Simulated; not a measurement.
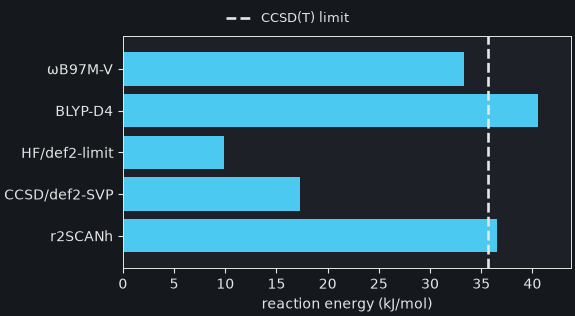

Electronic reaction energy of GeH₄SeSO ([OH][GeH]([SH])[SeH]) + H₂ ([H][H]) → GeH₄SeO ([OH][GeH2][SeH]) + H₂S (S) (SMILES in brackets) at several levels (functionals in def2-TZVPP unless a basis is named), isolated molecules at PBE0-D4 triple-zeta geometries, minima by their frequencies, no zero-point or thermal terms. The line is frozen-core CCSD(T) at the basis limit (MP2 extrapolated from triple and quadruple zeta, plus CCSD(T) less MP2 in a smaller set). No dispersion term is added to r2SCANh. The distance of CCSD/def2-SVP to the limit includes basis error.

What range do the values span, the line included?

From 9.9 kJ/mol (HF/def2-limit) to 40.5 kJ/mol (BLYP-D4).

Give the values.

| level | kJ/mol | less CCSD(T) limit |
| --- | --- | --- |
| ωB97M-V | 33.3 | −2.4 |
| BLYP-D4 | 40.5 | 4.8 |
| HF/def2-limit | 9.9 | −25.8 |
| CCSD/def2-SVP | 17.3 | −18.4 |
| r2SCANh | 36.5 | 0.8 |
| CCSD(T) limit | 35.7 | 0.0 |

Caveats: no scalar relativity up to krypton; outer-core shells are correlated without core-valence functions, which makes the correlated values less sure.
